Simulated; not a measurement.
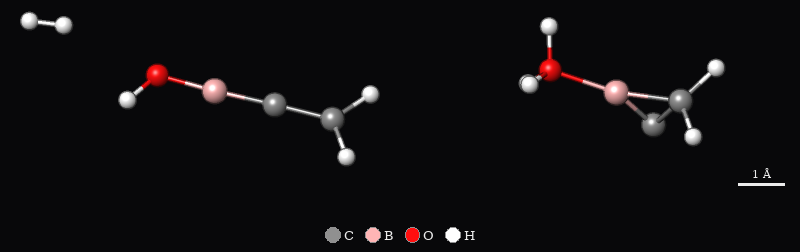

Two geometries of C$_{2}$H$_{5}$BO, drawn at one scale. One is the start of a relaxation, the other its converged end. The picture is a ball-and-stick view, seen from a free direction.

Theory: RKS PBE-D4/def2-SVP. Set-up: force threshold 0.03 eV/Å; at most 250 steps.

**Which geometry has the lower energy?**

The left one is the relaxed one. The energy falls by 902.3 kJ/mol in 47 accepted moves (54 points after the start). Largest force component: 4.6 eV/Å at the start, 0.029 eV/Å at the end. The line search rejected the trial steps at points 25, 28, 34, 37, 44, 48, 52 of the run, counted from 0. The forces were under the threshold at step 33 (counted from 0), but the run went on from there. The atom that moves furthest after the best rigid fit is an H atom (2.59 Å). Largest moves by element: H 2.59 Å, C 1.36 Å, B 0.24 Å, O 0.19 Å. Among the contacts that change: H–O 0.970 → 3.232 Å, H–O 0.970 → 2.520 Å, B–C 1.515 → 2.708 Å, H–H 1.577 → 0.770 Å. New bonds form, among them: H–H (1.58 → 0.77 Å). Bonds break, among them: B–C (1.51 → 2.71 Å), H–O (0.97 → 2.52 Å), H–O (0.97 → 3.23 Å). Among the angles between lasting bonds that change: B–C–C 64.4° → 178.6°, C–B–O 139.0° → 176.9°, C–C–H 112.6° → 122.7°.

A run of the calculation behind this (9 atoms in its input) took 58 s of wall time on 2 threads of Arm Neoverse V2. Launch command: `dft run in.yaml --threads 2 --pin off --events-out ev --progress --plain --max-ram 4352MiB`. The host was shared, so the time is rough. The program was a development build.
